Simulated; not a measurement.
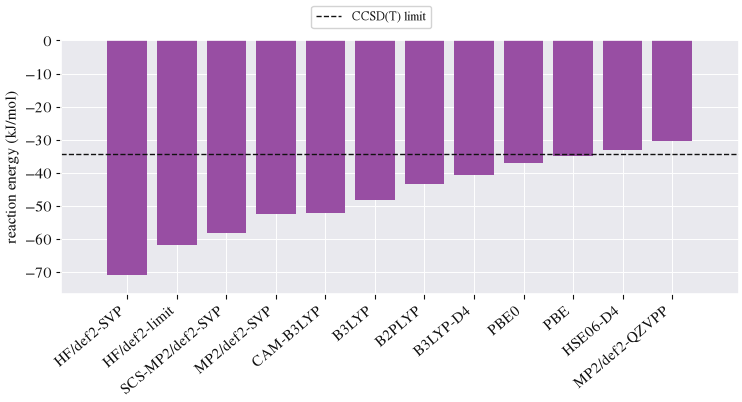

Electronic reaction energy of CH₅BS₂ (CSBS) + H₂O (O) → BH₃SO (OBS) + CH₄S (CS) (SMILES in brackets) at several levels (functionals in def2-TZVPP unless a basis is named), isolated molecules at PBE0-D4 triple-zeta geometries, minima by their frequencies, no zero-point or thermal terms. The line is frozen-core CCSD(T) at the basis limit (MP2 extrapolated from triple and quadruple zeta, plus CCSD(T) less MP2 in a smaller set). B2PLYP holds a correlation term that converges slowly with the basis, so part of the distance to the limit is basis error. No dispersion term is added to CAM-B3LYP, B3LYP, B2PLYP, PBE0 and PBE. The distance of HF/def2-SVP, SCS-MP2/def2-SVP, MP2/def2-SVP and MP2/def2-QZVPP to the limit includes basis error. The limit lies 4.7 kJ/mol from CCSD(T)/def2-TZVPP, so the line itself is uncertain by a part of that.

### What range do the values span, the line included?

From −70.9 kJ/mol (HF/def2-SVP) to −30.4 kJ/mol (MP2/def2-QZVPP).

### Give the values.

```csv
level,kJ/mol,less CCSD(T) limit
HF/def2-SVP,−70.9,−36.6
HF/def2-limit,−62.0,−27.7
SCS-MP2/def2-SVP,−58.3,−24.0
MP2/def2-SVP,−52.4,−18.1
CAM-B3LYP,−52.2,−17.9
B3LYP,−48.2,−13.9
B2PLYP,−43.5,−9.2
B3LYP-D4,−40.7,−6.4
PBE0,−37.2,−2.9
PBE,−34.9,−0.6
HSE06-D4,−33.0,1.3
MP2/def2-QZVPP,−30.4,3.9
CCSD(T) limit,−34.3,0.0
```

Known limits of this run: one conformer of each flexible molecule.
